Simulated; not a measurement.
# GaN (honeycomb monolayer): band gap by G0W0 on PBEsol, part 2 of 2

Wanted: the fundamental gap of GaN (honeycomb monolayer) with a many-body correction, and what it costs.

PBEsol, then G0W0 on it, plane waves, PAW. Known limits of the many-body steps: not at the basis limit; coarse mesh for a sheet; no spin-orbit coupling.

So far. Step 2 (Bands along the symmetry lines): The gap is indirect, with the least direct gap 0.24 eV higher. Step 3 (G0W0 on the 6×6×1 mesh): The gap on the mesh goes from 2.35 eV to 4.41 eV, a correction of +2.06 eV. Between the two edge states, bare exchange in place of the xc potential would open the gap by 7.95 eV, and correlation takes back 5.89 eV.

**3. G0W0 on the 6×6×1 mesh (continued)**

Level of this step: G0W0 on PBEsol, plane waves, PAW; PAW set soft_1.

Limits: finite bands, cutoff and mesh; coarse mesh for a sheet; no spin-orbit coupling. v1 is the top filled band, c1 the lowest empty one. The levels before and after the correction (eV, zero at the valence-band top of each column):

|  | conduction bottom | valence top |
| --- | --- | --- |
| Kohn-Sham | 2.35 | 0.00 |
| G0W0 | 4.41 | 0.00 |

|  | level | occupation | energy (eV) |
| --- | --- | --- | --- |
| Kohn-Sham | Γ v2-v1 | 2 | -0.235 |
| Kohn-Sham | Γ c1 | 0 | 2.351 |
| Kohn-Sham | Γ c2 | 0 | 4.926 |
| Kohn-Sham | (0.333 0.333 0) v2 | 2 | -4.406 |
| Kohn-Sham | (0.333 0.333 0) v1 | 2 | 0.000 |
| Kohn-Sham | (0.333 0.333 0) c1 | 0 | 5.124 |
| Kohn-Sham | (0.333 0.333 0) c2 | 0 | 7.622 |
| G0W0 | Γ v2-v1 | 2 | -0.236 |
| G0W0 | Γ c1 | 0 | 4.410 |
| G0W0 | Γ c2 | 0 | 6.376 |
| G0W0 | (0.333 0.333 0) v2 | 2 | -4.486 |
| G0W0 | (0.333 0.333 0) v1 | 2 | 0.000 |
| G0W0 | (0.333 0.333 0) c1 | 0 | 7.143 |
| G0W0 | (0.333 0.333 0) c2 | 0 | 10.035 |

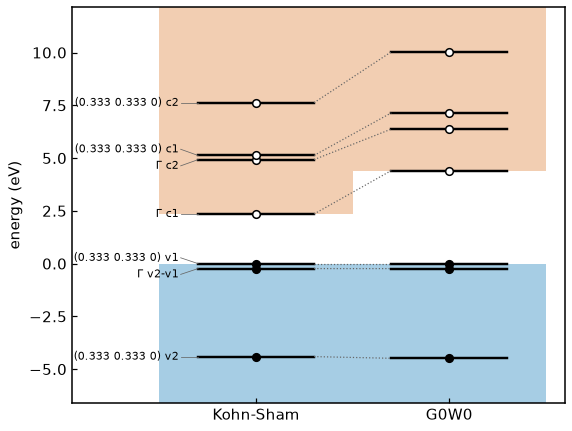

Levels before and after the correction. Shaded: valence and conduction bands. Filled marks are occupied levels, open marks empty ones.

The parts of the quasiparticle energy at the two band edges (eV; QP = start + Σx + Σc − Vxc):

| run | edge | start | Σx | Σc | Vxc | Z | QP |
| --- | --- | --- | --- | --- | --- | --- | --- |
| G0W0 | valence top | -5.38 | -21.17 | 3.04 | -17.16 | 0.74 | -6.35 |
| G0W0 | conduction bottom | -3.03 | -8.54 | -2.84 | -12.48 | 0.81 | -1.94 |

**4. What spin-orbit coupling does to the gap**

The many-body steps leave out spin-orbit coupling, so its effect is taken from a two-component run, with twice the bands.

This step: DFT, PBEsol with spin-orbit coupling, plane waves, PAW; PAW set soft_1.

The input, input.yaml:

```yaml
crystal:
  lattice:
    - [3.1787519589, 0.0, 0.0]
    - [-1.5893759795, 2.7528799488, 0.0]
    - [0.0, 0.0, 23.2]
  atoms:
    - { symbol: Ga, position: [0.3333333333, 0.6666666667, 0.5] }
    - { symbol: "N", position: [0.6666666667, 0.3333333333, 0.5] }
  periodic: [true, true, false]
kpoints:
  mp_grid: { grid: [9, 9, 1] }
  band_path:
    path: [[0.0, 0.0, 0.0], [0.5, 0.0, 0.0], [0.3333333333, 0.3333333333, 0.0]]
    npoints: 1
hamiltonian:
  xc: pbesol
  pseudopotentials: { kind: paw_fr, paw: { folder: soft_1 }, xc_functional: pbe }
scf:
  occupations: { method: fixed }
  n_extra_bands: 8
magnetization:
  noncollinear: true
  spin_orbit: true
output:
  eigenvalues: true
```

The run is started by

```bash
$ dft run input.yaml --threads 8 --pin off --max-ram 17510MiB --backend cpu --events-out ev --progress --plain --runs-dir out
```

Numbers of over 12 decimals in the logs are rounded to 6 here.

The program printed:

```text
[...]
non-collinear run that drives no moment, with spin-orbit: no starting moment large enough to seed its density (crystal.atoms[].spin), no starting occupations that ask for one, no magnetisation constraint and no magnetic field, so the semilocal B_xc is pinned to zero
Crystal: 2 atoms, lattice volume = 203.017 Å³
Basis set: ecut = 420 eV, 3989 PW (Γ)
Bands: 26, of which v1, the nominal top of the filled ones, is band 18 counted from 1 (17 counted from 0)
Symmetry: 12 space group operations + 12 with time reversal
[...]
k-points: 12 of 81 (time reversal used)
Projection manifold: j_resolved (fully-relativistic pseudo-atomic orbitals)
[...]
SCF iter   1: F=—  HF=-4124.665027 eV  |F-HF|=—  |Δ(HF+E_count)|=         —  Δρ=5.95e-2  dr2=9.38e0  dr2_m=0.00e0 (ungated)  ethr=3.10e-3  |M|=0.00e0 ∫|m|=0.00e0 μB  |m|>n=0.0e0 m-floor=0.0e0 τ_xc=0.0e0  β_m=0.30  ⟨swp⟩=6.1  Hψ=1601  notcnv=0  defer=48
[...]
SCF iter   8: F=-4122.037790 eV  HF=-4122.037790 eV  |F-HF|=4.75e-8  |Δ(HF+E_count)|=   5.67e-7  Δρ=4.27e-6  dr2=4.49e-8  dr2_m=0.00e0 (ungated)  ethr=5.56e-10  |M|=0.00e0 ∫|m|=0.00e0 μB  |m|>n=0.0e0 m-floor=0.0e0 τ_xc=0.0e0  ⟨swp⟩=25.8  Hψ=3096  notcnv=0
SCF 1 converged in 8 iterations: F = -4122.037790 eV  dr2 = 4.49e-8
[...]
SCF converged after 8 iterations
Magnetization: |M| = 0.0000 μB,  M = (+0.0000, +0.0000, +0.0000) μB
Absolute magnetization: 0.0000 μB (∫|m|)
  site 0: m = (+0.0000, +0.0000, +0.0000) μB, |m| = 0.0000 μB  (R = 0.76 Å)
  site 1: m = (+0.0000, +0.0000, +0.0000) μB, |m| = 0.0000 μB  (R = 0.76 Å)
Free energy (F): -4122.037790 eV
[...]
Internal energy: -4122.037790 eV  (E = F + TS)
E sigma→0 (E₀):  -4122.037790 eV
Fermi energy:    -5.385930 eV
[...]
--- Band table (eV; the first three rows and the last of 12) ---
  k-point 0: bands = [... 14 lower, -5.6319, -5.6319, -5.6210, -5.6210, -3.0365, -3.0365, -0.4600 (-0.4648°), -0.4600 (-0.4648°), ... 4 higher]
  k-point 1: bands = [... 14 lower, -6.6350, -6.6350, -5.8849, -5.8849, -2.3399, -2.3399, -0.2923 (-0.2954°), -0.2923 (-0.2954°), ... 4 higher]
  k-point 2: bands = [... 14 lower, -7.3147, -7.3147, -6.4828, -6.4828, -1.3024, -1.3024, 0.0540 (0.0536°), 0.0540 (0.0536°), ... 4 higher]
  k-point 11: bands = [... 14 lower, -9.8298, -9.7641, -5.3936, -5.3859, -0.2651, -0.2639, 2.2290, 2.2374, ... 4 higher]
  ° read free of the cell's end (the report's vacuum.weakly_bound_levels)
```

It took 4 s on 8 threads of Arm Neoverse V1, shared host; peak memory 1.1 GiB; 27 s of CPU time.

Numbers from this step:

| Quantity | Value |
| --- | --- |
| gap | 2.349 eV |
| valence top at | K |
| conduction bottom at | Γ |
| least direct gap | 2.585 eV |
| cell height | 23.2 Å |
| thickness between outer atoms | 0 Å |
| ionisation potential (top face) | 5.386 eV |
| electron affinity (top face) | 3.036 eV |

The gap is that of PBEsol.

With spin-orbit coupling the PBEsol gap goes from 2.353 eV to 2.349 eV, a change of −0.004 eV, read at the same corners and edge points and on the mesh. Added to the G0W0 gap, 4.410 eV, it gives 4.406 eV.

**5. Summary of results**

```
PBEsol gap                 : 2.35 eV, indirect
G0W0 gap on the mesh       : 4.41 eV, from k = (0.333, 0.333, 0.000) to k = Γ
with the spin-orbit change : 4.41 eV
GW settings                : 6×6×1 mesh, 299 empty bands, screening to 75 eV, PAW set soft_1 files
known limits               : not at the basis limit; coarse mesh for a sheet
```

In words: G0W0 changes the gap by +2.06 eV, from 2.35 eV to 4.41 eV on the mesh: the valence edge shifts by −0.97 eV and the conduction edge by +1.09 eV on the run's own scale; in a sheet such absolute shifts are far from their band limit. Z is 0.74 and 0.81 at the edges, as usual for well-defined quasiparticles. The GW step took 35 s, about 23 times the 1.5 s of the PBEsol step. The run is at finite bands, cutoff and mesh; with a second rung (130 bands and 41 eV gave 4.27 eV, 308 bands and 75 eV 4.41 eV), a line in one over the bands estimates the limit at 4.51 eV on this mesh. The mesh in the plane is coarse for a sheet; gap and any exciton binding can still move on denser ones.

[Paths, hosts, dates, memory and timing lines, banners, echoed tables and standing remarks are left out of the program output.]

[Logs are printed without paths, hosts, clocks, repeated set-up lines and the standing remarks that a program may print on its own settings, such as how far it seeks lower states.]

[Runs of the session that timed out or met a known fault of the program may be left out.]

[Cells called generated may have been cut or substituted from an entry of the Crystallography Open Database or the Materials Project.]

[Hosts, paths, dates, database ids (printed as entryN), source tags and the programs' standing remarks are cut or masked in the printed files.]
